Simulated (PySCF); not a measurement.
**BP₂H₅: NMR shielding calculation**

- system: BP₂H₅, SMILES BPP
- method: GIAO WP04/pcSseg-2 NMR shielding, non-relativistic, gas phase (PySCF 2.14.0)

The geometry comes from this level: PBE0-D3(BJ)/def2-SVP. Figures and captions count atoms from 1; the log counts them from 0 in places.

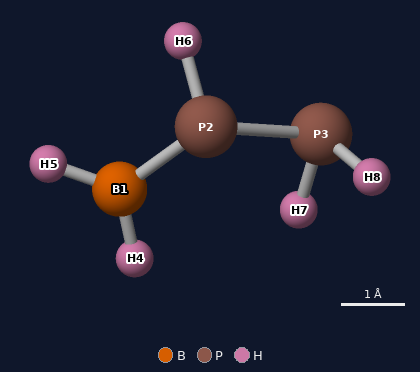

The input geometry (ball-and-stick view, seen at a tilt; atoms are numbered from 1 in the order of the input).

## Results in brief

```csv
quantity,value
outcome,converged
total energy,−718.628567 hartree
HOMO,−8.15 eV
LUMO,−3.67 eV
dipole moment,0.53 D
"isotropic shielding, B",9.4 ppm
"isotropic shielding, P",385.8 to 444.7 ppm
"isotropic shielding, H",24.4 to 28.6 ppm
hardware,"1 CPU thread, shared host"
wall time,12 s
peak memory,0.89 GiB
```

## Input file
```
{"job": {"kind": "nmr", "xc": "WP04", "basis": "pcSseg-2", "pop": false}, "charge": 0, "multiplicity": 1}
B      1.451359     0.261951    -0.091897
P      0.086856    -0.690171     0.709468
P     -1.849278    -0.294096    -0.269380
H      1.267842     1.418695    -0.383186
H      2.546934    -0.238405    -0.165340
H      0.306981    -2.052698     0.384886
H     -1.468416     0.941196    -0.872540
H     -2.471406     0.341707     0.848298
```

The first line tells a small driver script what to run in PySCF; the rest is the geometry in Å.

Launched with:
```bash
OMP_NUM_THREADS=1 python <driver script> task.json out
```

## The program's output
```
coarse grid: 7440 points
cycle   1  E = -718.5935740720  dE = -9.339e-02  |g| = 2.801e-01  |ddm| = 1.929e+00
cycle   2  E = -718.5925277684  dE =  1.046e-03  |g| = 2.672e-01  |ddm| = 5.991e-01
cycle   3  E = -718.6142172362  dE = -2.169e-02  |g| = 7.001e-02  |ddm| = 3.327e-01
cycle   4  E = -718.6157064697  dE = -1.489e-03  |g| = 2.034e-02  |ddm| = 8.950e-02
cycle   5  E = -718.6158250135  dE = -1.185e-04  |g| = 7.054e-03  |ddm| = 2.633e-02
cycle   6  E = -718.6158406757  dE = -1.566e-05  |g| = 1.605e-03  |ddm| = 7.745e-03
cycle   7  E = -718.6158413197  dE = -6.440e-07  |g| = 4.436e-04  |ddm| = 1.894e-03
final grid: 61920 points
cycle   8  E = -718.6285651166  dE = -4.639e-05  |g| = 2.376e-03  |ddm| = 2.584e-02
cycle   9  E = -718.6285647143  dE =  4.023e-07  |g| = 2.345e-03  |ddm| = 3.873e-03
cycle  10  E = -718.6285663712  dE = -1.657e-06  |g| = 7.404e-04  |ddm| = 2.789e-03
cycle  11  E = -718.6285665546  dE = -1.834e-07  |g| = 2.207e-04  |ddm| = 9.823e-04
cycle  12  E = -718.6285665694  dE = -1.477e-08  |g| = 4.399e-05  |ddm| = 2.632e-04
cycle  13  E = -718.6285665699  dE = -4.964e-10  |g| = 9.094e-06  |ddm| = 5.239e-05
```

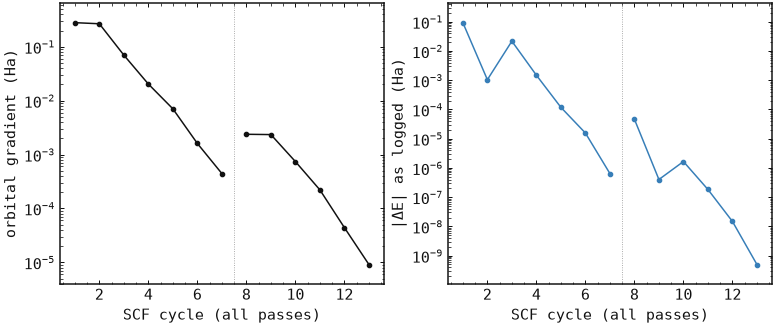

Convergence of the self-consistent field: orbital gradient and size of the energy change against the SCF cycle. The dotted line marks the change from a coarse to the final integration grid. The first 7 cycles use a coarse grid, the final grid takes over at cycle 8, and the field converges after 13 cycles in all.

```
converged SCF energy = -718.6285665699

GIAO shielding tensors (ppm)
atom      isotropic    diamagn.    paramagn.     s11        s22        s33       span
  0 B        9.430     194.933    -185.504    -87.617     -2.736    118.642    206.258
  1 P      385.769     972.314    -586.545    304.743    368.959    483.605    178.862
  2 P      444.676     968.485    -523.810    385.879    427.432    520.717    134.838
  3 H       24.512      31.276      -6.764     16.477     27.596     29.463     12.986
  4 H       24.443      30.052      -5.610     17.105     27.417     28.806     11.702
  5 H       28.171      30.598      -2.427     23.214     27.236     34.063     10.849
  6 H       28.060      31.275      -3.214     23.600     26.984     33.598      9.998
  7 H       28.644      30.031      -1.387     24.077     26.910     34.945     10.868
```

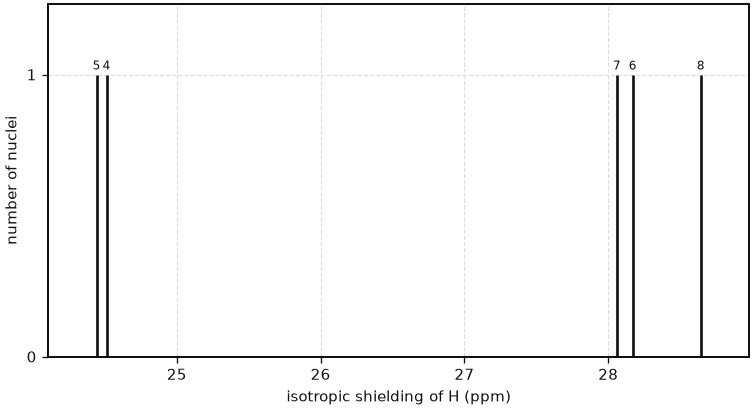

Isotropic shieldings of the hydrogen nuclei in this fixed geometry, labelled by atom number; shielding grows to the right, so chemical shift grows to the left. The least shielded is H5 (24.4 ppm), the most shielded H8 (28.6 ppm).

Hardware: one thread of Arm Neoverse V1. The machine was shared with other jobs.
